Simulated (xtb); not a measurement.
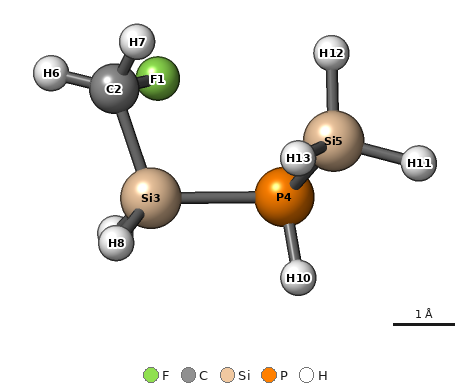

Figure 1. The structure as given in the input (ball-and-stick view, seen at a tilt; atoms are numbered from 1 in the order of the input).

## Frequency calculation, with input and output: CH₈FPSi₂ (part 1 of 2)

The run: frequency calculation of CH₈FPSi₂. Method and program: GFN1-xTB (xtb 6.7.1).

The geometry was optimised with GFN1-xTB.

Input file (struc.xyz):
```
13
CH8FPSi2
F     -1.094140     2.029017    -0.349597
C     -0.612926     1.695331     0.945972
Si    -1.267544    -0.073997     0.665799
P     -0.439185    -0.805092    -1.249284
Si     1.733075    -1.028302    -0.972064
H     -1.108789     2.390858     1.633615
H      0.454332     1.945991     0.943101
H     -1.087596    -0.913744     1.851948
H     -2.704068     0.115389     0.524820
H     -0.770633    -2.158084    -1.087209
H      2.241790    -1.912386    -2.013359
H      2.378633     0.262079    -1.173236
H      2.277039    -1.547062     0.279504
```

File xtb.inp:
```
$chrg 0
$spin 0
$hess
   step=0.005
$end
```

Run on 1 thread of Intel Xeon @ 2.70GHz, 189 GiB of memory available, shared host.

Launch command:
```bash
xtb struc.xyz --hess --input xtb.inp --gfn 1 > xtb.out 2> xtb.err
```

Output:
```
* xtb version 6.7.1
   ID    Z sym.   atoms
    1    9 F      1
    2    6 C      2
    3   14 Si     3, 5
    4   15 P      4
    5    1 H      6-13

           -------------------------------------------------
          |                Calculation Setup                |
           -------------------------------------------------

          program call               : xtb struc.xyz --hess --input xtb.inp --gfn 1
          coordinate file            : struc.xyz
          omp threads                :                     1

           -------------------------------------------------
          |                 G F N 1 - x T B                 |
           -------------------------------------------------

      * Hamiltonian:
        H0-scaling (s, p, d)           1.850000    2.250000    2.000000
        zeta-weighting                 0.000000
      * Dispersion:
        s8                             2.400000
        a1                             0.630000
        a2                             5.000000
        s9                             0.000000
      * Repulsion:
        kExp                           1.500000
        rExp                           1.000000
      * Coulomb:
        alpha                          2.000000
        third order                    atomic
        anisotropic                    false
      * Halogen bond correction:
        rad-scale                      1.300000
        damping                        0.440000

          ...................................................
          :                      SETUP                      :
          :.................................................:
          :  # basis functions                  54          :
          :  # atomic orbitals                  51          :
          :  # shells                           29          :
          :  # electrons                        32          :
          :  # halogen bonds                     0          :
          :  max. iterations                   250          :
          :  Hamiltonian                  GFN1-xTB          :
          :  restarted?                      false          :
          :  GBSA solvation                  false          :
          :  PC potential                    false          :
          :  electronic temp.          300.0000000     K    :
          :  accuracy                    1.0000000          :
          :  -> integral cutoff          0.2500000E+02      :
          :  -> integral neglect         0.1000000E-07      :
          :  -> SCF convergence          0.1000000E-05 Eh   :
          :  -> wf. convergence          0.2000000E-04 e    :
          :  Broyden damping             0.4000000          :
          :  net charge                          0          :
          :  unpaired electrons                  0          :
          ...................................................

 iter      E             dE          RMSdq      gap      omega  full diag
   1    -17.9754644 -0.179755E+02  0.562E+00    4.77       0.0  T
   2    -18.0052846 -0.298201E-01  0.370E+00    5.25       1.0  T
   3    -17.9075986  0.976859E-01  0.252E+00    4.38       1.0  T
   4    -18.0542426 -0.146644E+00  0.299E-01    5.09       1.0  T
   5    -18.0547031 -0.460466E-03  0.543E-02    5.07       1.0  T
   6    -18.0547195 -0.164471E-04  0.132E-02    5.08       2.1  T
   7    -18.0547220 -0.245091E-05  0.502E-03    5.08       5.5  T
   8    -18.0547219  0.626951E-07  0.245E-03    5.08      11.3  T
   9    -18.0547220 -0.845298E-07  0.655E-04    5.08      42.4  T
  10    -18.0547220 -0.757368E-08  0.164E-04    5.08     169.6  T
  11    -18.0547220 -0.163070E-09  0.550E-05    5.08     504.2  T

   *** convergence criteria satisfied after 11 iterations ***

         #    Occupation            Energy/Eh            Energy/eV
      -------------------------------------------------------------
         1        2.0000           -0.8389062             -22.8278
       ...           ...                  ...                  ...
        10        2.0000           -0.4908481             -13.3567
        11        2.0000           -0.4715357             -12.8311
        12        2.0000           -0.4704833             -12.8025
        13        2.0000           -0.4661576             -12.6848
        14        2.0000           -0.4433219             -12.0634
        15        2.0000           -0.4341869             -11.8148
        16        2.0000           -0.4103110             -11.1651 (HOMO)
        17                         -0.2236873              -6.0868 (LUMO)
        18                         -0.2119028              -5.7662
        19                         -0.1964869              -5.3467
        20                         -0.1852897              -5.0420
        21                         -0.1715798              -4.6689
       ...                                ...                  ...
        51                          1.7164465              46.7069
      -------------------------------------------------------------
                  HL-Gap            0.1866237 Eh            5.0783 eV
             Fermi-level           -0.3169992 Eh           -8.6260 eV

 SCC (total)                   0 d,  0 h,  0 min,  0.031 sec
 SCC setup                      ...        0 min,  0.000 sec (  0.689%)
 Dispersion                     ...        0 min,  0.000 sec (  0.227%)
 classical contributions        ...        0 min,  0.000 sec (  0.099%)
 integral evaluation            ...        0 min,  0.008 sec ( 24.569%)
 iterations                     ...        0 min,  0.008 sec ( 27.624%)
 molecular gradient             ...        0 min,  0.014 sec ( 45.664%)
 printout                       ...        0 min,  0.000 sec (  1.076%)

         :::::::::::::::::::::::::::::::::::::::::::::::::::::
         ::                     SUMMARY                     ::
         :::::::::::::::::::::::::::::::::::::::::::::::::::::
         :: total energy             -17.935895635632 Eh    ::
         :: gradient norm              0.000049727172 Eh/a0 ::
         :: HOMO-LUMO gap              5.078289876410 eV    ::
         ::.................................................::
         :: SCC energy               -18.054722004990 Eh    ::
         :: -> electrostatic           0.020609214985 Eh    ::
         :: repulsion energy           0.124313231749 Eh    ::
         :: dispersion energy         -0.005486862390 Eh    ::
         :: halogen bond corr.         0.000000000000 Eh    ::
         :: add. restraining           0.000000000000 Eh    ::
         :: total charge               0.000000000000 e     ::
         :::::::::::::::::::::::::::::::::::::::::::::::::::::

           -------------------------------------------------
          |                Numerical Hessian                |
           -------------------------------------------------
step length          :   0.00500
SCC accuracy         :   0.30000
Hessian scale factor :   1.00000
frozen atoms in %    :   0.00000    0
RMS gradient         :   0.00005
estimated CPU  time      0.04 min

writing file <hessian>.

 projected vibrational frequencies (cm⁻¹)
eigval :       -0.00    -0.00    -0.00    -0.00    -0.00     0.00
eigval :       17.66    71.37    84.82   108.26   139.77   176.11
eigval :      416.99   467.21   485.21   527.17   543.59   574.12
eigval :      598.93   651.10   702.92   715.05   755.46   841.70
eigval :      869.45   887.71   891.56   945.67  1151.64  1223.86
eigval :     1429.37  2128.52  2159.09  2178.54  2182.39  2185.02
eigval :     2210.92  2975.95  2991.73
           -------------------------------------------------
          |                Property Printout                |
           -------------------------------------------------

    * Orbital Energies and Occupations

         #    Occupation            Energy/Eh            Energy/eV
      -------------------------------------------------------------
         1        2.0000           -0.8389065             -22.8278
       ...           ...                  ...                  ...
         4        2.0000           -0.6230758             -16.9548
         5        2.0000           -0.6086407             -16.5620
         6        2.0000           -0.5703121             -15.5190
         7        2.0000           -0.5649454             -15.3729
         8        2.0000           -0.5379380             -14.6380
         9        2.0000           -0.4983112             -13.5597
        10        2.0000           -0.4908480             -13.3567
        11        2.0000           -0.4715358             -12.8311
        12        2.0000           -0.4704835             -12.8025
        13        2.0000           -0.4661577             -12.6848
        14        2.0000           -0.4433218             -12.0634
        15        2.0000           -0.4341874             -11.8148
        16        2.0000           -0.4103117             -11.1651 (HOMO)
        17                         -0.2236876              -6.0868 (LUMO)
        18                         -0.2119031              -5.7662
        19                         -0.1964870              -5.3467
        20                         -0.1852900              -5.0420
        21                         -0.1715800              -4.6689
        22                         -0.1597455              -4.3469
        23                         -0.1372423              -3.7346
        24                         -0.1242923              -3.3822
        25                         -0.1170920              -3.1862
        26                         -0.0931004              -2.5334
        27                         -0.0833512              -2.2681
       ...                                ...                  ...
        51                          1.7164464              46.7069
      -------------------------------------------------------------
                  HL-Gap            0.1866241 Eh            5.0783 eV
             Fermi-level           -0.3169996 Eh           -8.6260 eV

  Mulliken/CM5 charges         n(s)   n(p)   n(d)
     1F    -0.26006 -0.28142   1.825  5.435  0.000
     2C     0.09108  0.04449   1.054  2.855  0.000
     3Si    0.24824  0.02654   1.261  1.804  0.687
     4P    -0.06248 -0.14626   1.722  3.285  0.056
     5Si    0.20873 -0.05405   1.279  1.939  0.573
     6H     0.03911  0.09515   0.961  0.000  0.000
     7H     0.03734  0.09377   0.963  0.000  0.000
     8H    -0.07825  0.00740   1.078  0.000  0.000
     9H    -0.06252  0.02644   1.063  0.000  0.000
    10H     0.05981  0.14940   0.940  0.000  0.000
    11H    -0.07387  0.01284   1.074  0.000  0.000
    12H    -0.07131  0.01570   1.071  0.000  0.000
    13H    -0.07581  0.01000   1.076  0.000  0.000

Wiberg/Mayer (AO) data.
largest (>0.10) Wiberg bond orders for each atom

 ---------------------------------------------------------------------------
     #   Z sym  total        # sym  WBO       # sym  WBO       # sym  WBO
```
